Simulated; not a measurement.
# Single-point calculation of Ge

- system: Ge (Pm-3m, 1 atom in the cell)
- method: DFT, PBE, plane waves, PAW, no spin polarisation

The structure was made by a generator, so it may or may not be a known phase. Figures and captions count atoms from 1; the log counts them from 0 in places.

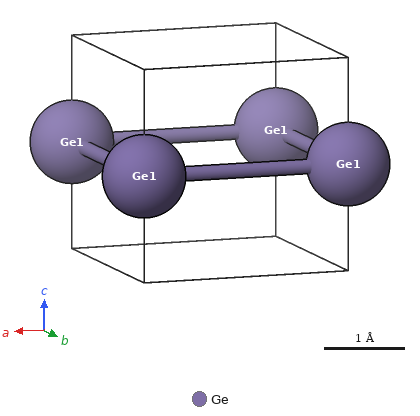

**Figure 1.** The structure as given in the input (ball-and-stick view of the cell of the calculation, seen at an oblique angle; atoms are numbered from 1 in the order of the input). An atom can appear more than once, as a periodic image. Near neighbours in the periodic cell (some may lie outside the picture): Ge has 6 Ge at 2.71 Å.

Input:
```yaml
crystal:
  lattice:
    - [2.7111113122, 0.0, 0.0]
    - [0.0, 2.7111113122, 0.0]
    - [0.0, 0.0, 2.7111115581]
  atoms:
    - { symbol: Ge, position: [0.0, 0.0, 0.5] }
kpoints:
  mp_grid: { grid: [20, 20, 20] }
hamiltonian:
  xc: pbe
scf:
  occupations: { method: gaussian, width: 0.1 }
  n_extra_bands: 2
  convergence: { dr2_threshold: 1.0e-05 }
output:
  forces: true
  eigenvalues: true
  stress: true
accuracy: low
```

Run as:
```bash
dft run input.yaml --threads 1 --pin off --max-ram 2560MiB --backend cpu --events-out ev --progress --plain --runs-dir out
```

The program's output:
```
Warning: scf.convergence.dr2_threshold = 1e-5 eV is looser than this run's default, which is 1e-7 eV or tighter. The error in the forces grows as the threshold's square root, so leave the key out unless less accurate forces are enough
Warning: output.stress: scf.convergence.dr2_threshold = 1e-5 eV is looser than the 1e-10 eV advised for a printed stress (1e-10 eV for each atom of the cell: 1). What an SCF threshold leaves in a stress goes as its square root, and in the free energy as the threshold itself, and one threshold admits the most on a small cell: of the crystals measured, under no hybrid functional and no lock of the moments, on runs that ended without the residual-converged pass, on stresses that held no estimate of that error, the worst erred by over 100 MPa in a component at 1e-7 eV an atom and by under 5 at 1e-10. Set scf.convergence.dr2_threshold to 1e-10 eV or tighter. The threshold is an SCF's pass mark: one that does not reach it within its budget of iterations ends unconverged, or closes short of it on a stop that the run arms, and scf.convergence.dr2_threshold's page says what that costs each kind of run
scf.n_extra_bands = 2 over 7 filled bands (N_el = 14.0): the run solves 9 bands
Engine: dft, x86_64-unknown-linux-gnu
Pseudopotentials: kind: paw
Pseudopotential: Ge, paw, valence charge 14, recommended cutoff 420 eV (normal), Ge.paw
Functional definition: PBE
  parameter kappa = 0.804
  parameter beta = 0.06672455060314922
  exchange = pbe_x(kappa = kappa, mu = beta*pi^2/3)
  correlation = pbe_c(beta = beta)
Crystal: 1 atoms, lattice volume = 19.927 Å³
Basis set: ecut = 420 eV, 389 PW (Γ), exchange–correlation on 40×40×40 points (8 copies of the dense FFT grid, shifted against one another)
Bands: 9, of which v1, the nominal top of the filled ones, is band 7 counted from 1 (6 counted from 0)
Symmetry: 48 space group operations
Space group: Pm-3m (ITA 221), of the structure as read, at distance tolerance 2.7e-5 Å
k-points: 286 of 8000
Non-local potential: Ge, projectors of the file, l = 0: 2, l = 1: 2, l = 2: 3, l = 3: 1
PAW form: soft (Blöchl's): semilocal exchange-correlation on the pseudo side does not see the compensation charge
PAW one-centre angular grid: Ge, 590 points (default); XC on 64 Gauss nodes
Initial density: superposition of atomic densities (neutral atoms: chi_scale 0, normalization atom), corrected by the library's trained network
Initial wavefunctions: pseudopotential atomic-orbital guess
Functional: x = pbe(κ = 0.804, μ = 0.2195149727645171), c = pbe(β = 0.06672455060314922)
SCF iter   1: F=—  HF=-4294.737530 eV  |F-HF|=—  |Δ(HF+E_count)|=         —  Δρ=1.16e-3  dr2=1.89e-4  ethr=1.77e-3  ⟨swp⟩=5.0  Hψ=14929  notcnv=0
preconditioner: auto → none  [metal: Δε(μ)=0.036 eV  Ē_g=23.536 eV  σ=0.100 eV  W_gap=0.20  n_scr=6 (ndim 8)  ℏωp=31.1 eV  f_vac=0.000  D(μ)=0.50/eV (n_scr^D=0)  sad-step TF]
SCF iter   2: F=—  HF=-4294.737413 eV  |F-HF|=—  |Δ(HF+E_count)|=   1.17e-4  Δρ=8.34e-4  dr2=9.73e-5  ethr=1.35e-6  ⟨swp⟩=2.0  Hψ=6728  notcnv=0
SCF iter   3: F=—  HF=-4294.737482 eV  |F-HF|=—  |Δ(HF+E_count)|=   6.80e-5  Δρ=2.80e-4  dr2=1.15e-5  ethr=6.95e-7  ⟨swp⟩=2.0  Hψ=4570  notcnv=0
iter 4 did not close the SCF: its close was put off for the readings that it lacked (scf_convergence_deferred on its scf_iter line)
SCF iter   4: F=-4294.737483 eV  HF=-4294.737485 eV  |F-HF|=1.97e-6  |Δ(HF+E_count)|=   3.55e-6  Δρ=9.48e-5  dr2=8.09e-7  ethr=8.25e-8  ⟨swp⟩=2.0  Hψ=4512  notcnv=0
iter 5 did not close the SCF: its close was put off for the readings that it lacked (scf_convergence_deferred on its scf_iter line)
SCF iter   5: F=-4294.737484 eV  HF=-4294.737484 eV  |F-HF|=4.85e-9  |Δ(HF+E_count)|=   7.76e-7  Δρ=5.16e-6  dr2=2.73e-9  ethr=5.78e-9  ⟨swp⟩=2.0  Hψ=4572  notcnv=0
SCF iter   6: F=-4294.737484 eV  HF=-4294.737484 eV  |F-HF|=6.29e-9  |Δ(HF+E_count)|=   5.23e-9  Δρ=4.58e-6  dr2=1.96e-9  ethr=1.95e-11  ⟨swp⟩=1.0  Hψ=8068  notcnv=0
SCF 1 converged in 6 iterations: F = -4294.737484 eV  dr2 = 1.96e-9
  greatest PAW one-centre occupation: 0.998 electrons in one spin orbital (limit 2), on the Ge atom at site 0 (counted from 0), in its partial waves of l = 2
SCF converged after 6 iterations
Free energy (F): -4294.737484 eV
Harris-Foulkes:  -4294.737484 eV  (|F-HF|=6.29e-9)
Internal energy: -4294.734980 eV  (E = F + TS)
E sigma→0 (E₀):  -4294.736232 eV
Entropy (-TS):   -0.002504 eV (-2.504 meV/atom)
Fermi energy:    9.975844 eV
--- Per-component energies (eV) ---
  E_band       = -125.787559
  E_kinetic    = 110.410391
  E_local      = -2223.814470  (includes V_loc(G=0)·N_el)
  E_nonlocal   = 416.382914
  E_hartree    = 972.248670
  E_xc         = -75.426486
  E_vxc        = -64.363465  (∫ρ·V_xc dr)
  E_paw        = -2017.689706  (= ΣΔE_a)
  E_vpaw       = -308.903215  (= ΣTr[D̂ρ^β])
  E_aug_tail   = 0.000300  (compensation charges beyond the density's cutoff)
  E_ewald      = -1476.846593
  E_smearing   = -0.002504  (= −TS)
  E_closure    = -0.000000  (closes the sum)
  Σ components = -4294.737484   (vs F -4294.737484, Δ=0.00e0)
--- Forces (eV/Å), atoms counted from 1 ---
  atom   1  Ge     0.00000000     0.00000000     0.00000000
  max |Σ_I F_I| component: 2.30e-31 eV/Å
--- Stress (GPa, compression-positive) ---
       -0.011238      -0.000000       0.000000
        0.000000      -0.011238       0.000000
        0.000000       0.000000      -0.011238
  P = ⅓ Tr σ = -0.0112 GPa (-0.112 kbar)
--- Band table (eV; the first three rows and the last of 286) ---
  k-point 0: bands = ["-14.6654", "-14.6654", "-14.4232", "-14.4232", "-14.4232", "-2.7332", "16.5746", "16.5746", "16.5746"]
  k-point 1: bands = ["-14.6651", "-14.6607", "-14.4247", "-14.4247", "-14.4230", "-2.6844", "15.7663", "16.6215", "16.6215"]
  k-point 2: bands = ["-14.6641", "-14.6471", "-14.4292", "-14.4292", "-14.4227", "-2.5381", "14.2405", "16.7612", "16.7612"]
  k-point 285: bands = ["-14.5641", "-14.5641", "-14.5641", "-14.3442", "-14.3442", "9.4306", "10.3232", "10.3232", "10.3232"]
```

Results in brief:

- outcome: converged
- space group (tolerance 0.01 Å): Pm-3m (221)
- electrons treated: 14
- free energy: −4294.7375 eV
- Fermi energy: 9.976 eV
- gap on the k-point mesh: none (metallic)
- pressure: −0.01 GPa
- largest force (length of the vector): under 0.001 eV/Å
- hardware: 1 thread of Intel Xeon @ 2.70GHz, 189 GiB of memory available, shared host
- wall time: 4.3 s
- peak memory: 0.35 GiB

Notes:

Settings chosen away from the usual ones: scf.n_extra_bands set to 2; scf.convergence.dr2_threshold set to 1e-05; accuracy set to low; basis.ecutwfc removed. These settings are looser than, or depart from, a standard set-up, so the numbers are not reference values for this system. The program warns: the SCF threshold is loose for the printed forces; the SCF threshold is looser than advised for the printed stress. The input asks for low accuracy.
